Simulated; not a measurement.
## Electronic structure of AlFHNSi (SMILES [F][Al]1[NH][Si]1) in real space

Input

```
crystal:
  periodic: [false, false, false]
  atoms:
    - {symbol: Al, position_ang: [0.382962, -1.007217, 0.071228]}
    - {symbol: F, position_ang: [-1.267793, -1.009713, -0.120942]}
    - {symbol: "N", position_ang: [1.543540, -1.726499, -1.153658]}
    - {symbol: Si, position_ang: [2.767366, -1.196565, -0.016041]}
    - {symbol: H, position_ang: [1.719722, -2.205055, -2.036703]}
basis:
  gaussian: {orbitals: def2-TZVPD}
hamiltonian: {xc: {name: PBE0}}
output: {forces: true, orbitals: {seedname: orbitals}}
```

Run with:

```sh
dft run input.yaml --threads 1 --pin off --max-ram 2610MiB --events-out events.jsonl --progress --plain --runs-dir runs
```

Geometry: B3LYP/6-31G*.

These are results of an electronic-structure code, isolated molecule in a Gaussian basis; Kohn-Sham density functional theory, functional PBE0, not measurements.

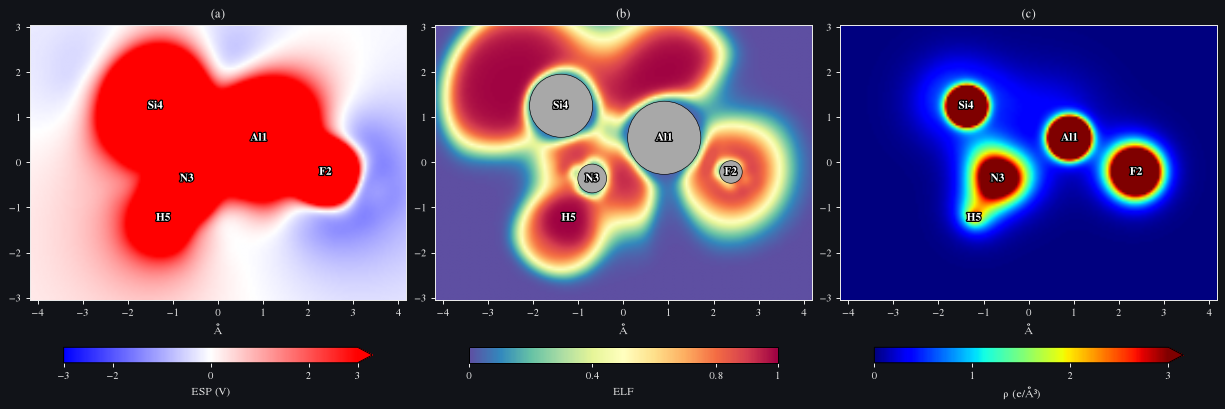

Figure 1. (a) electrostatic potential; (b) electron localisation function; (c) electron density on the molecular plane. Grey discs cover the atomic cores in the ELF map.

### Describe what can be read from this map.

The section cuts through Al, F, N, Si and H sites. Al–F (1.66 Å): ρ at the midpoint is about 0.88 e/Å³; the ELF peaks at about 0.85 in the valence shell of F, 0.6 Å from its nucleus, and is about 0.25 at the midpoint. Si–N (1.75 Å): ρ at the midpoint is about 1 e/Å³; the ELF peaks at about 0.90 between the atoms, as expected for a shared but strongly polarised pair. Al–N (1.83 Å): ρ at the midpoint is about 0.72 e/Å³; the ELF peaks at about 0.85 in the valence shell of N, 0.6 Å from its nucleus, and is about 0.55 at the midpoint. Al–Si (2.39 Å): ρ at the midpoint is about 0.39 e/Å³; the ELF is about 0.45 at the midpoint. N–H (1.02 Å): ρ is about 2.8 e/Å³ halfway; the ELF climbs to about 1 towards the hydrogen, as it does in any bond to H: an ordinary covalent bond to hydrogen. The ELF also peaks beside F2, Si4 and Al1, away from the bonds: lone-pair regions. In this plane, outside the dense part of the molecule, the potential is most negative (−1.4 V) near F2.

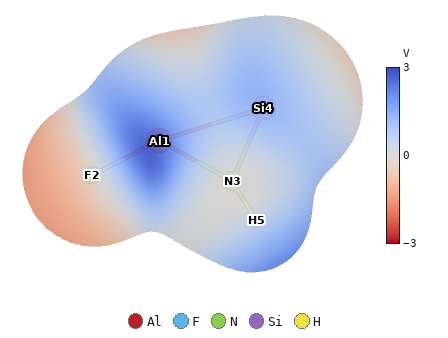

Figure 2. The electrostatic potential painted on the density surface at 0.002 e/bohr³, seen across its widest extent; the colour scale runs from red (negative) to blue (positive).

### Describe the electrostatic potential map.

The most negative region (about −1.3 V, or −30 kcal/mol for a unit charge) lies over F2, the most positive (about +2.6 V, or +60 kcal/mol for a unit charge) over Al1.

### How polar is the molecule by this calculation?

Its dipole moment is 1.66 D.

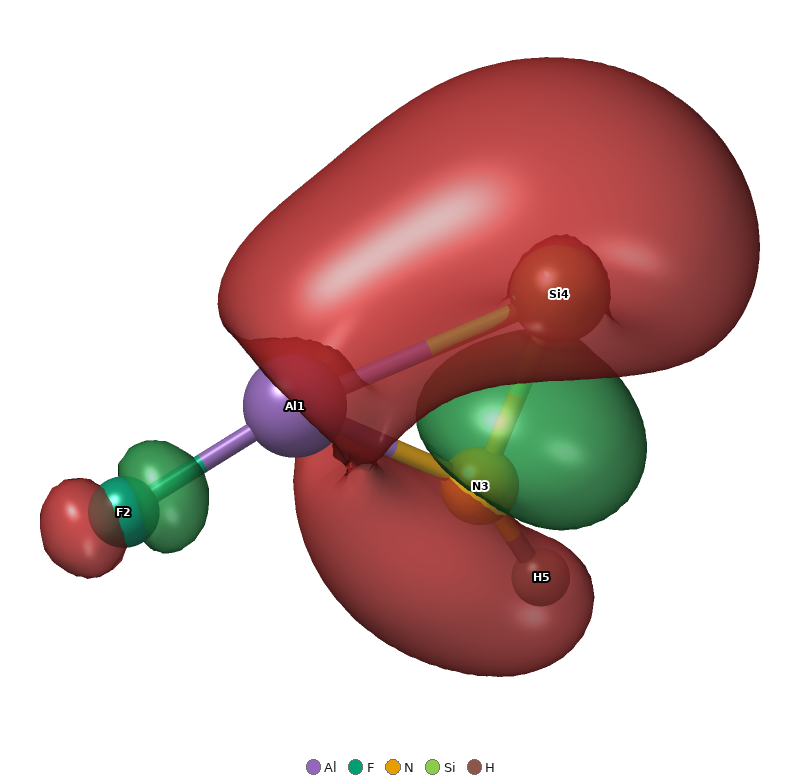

Figure 3. The HOMO−1 at ±0.08 Å⁻³ᐟ² (green and red are the two phases), seen at a tilt.

### What is the character of this orbital?

By Hirshfeld shares it lies mainly on Si4 (about 55 %), N3 (about 30 %) and Al1 (about 15 %); it is symmetric in the molecular plane (an in-plane orbital: σ, lone-pair or in-plane π type). Its energy is −8.70 eV.

Run time: the run behind this (5 atoms in its input) took 6.3 s (wall time) on one thread of Intel Xeon Platinum 8175M (Skylake/Cascade Lake). The host was shared, so the time is rough. The program was a development build.
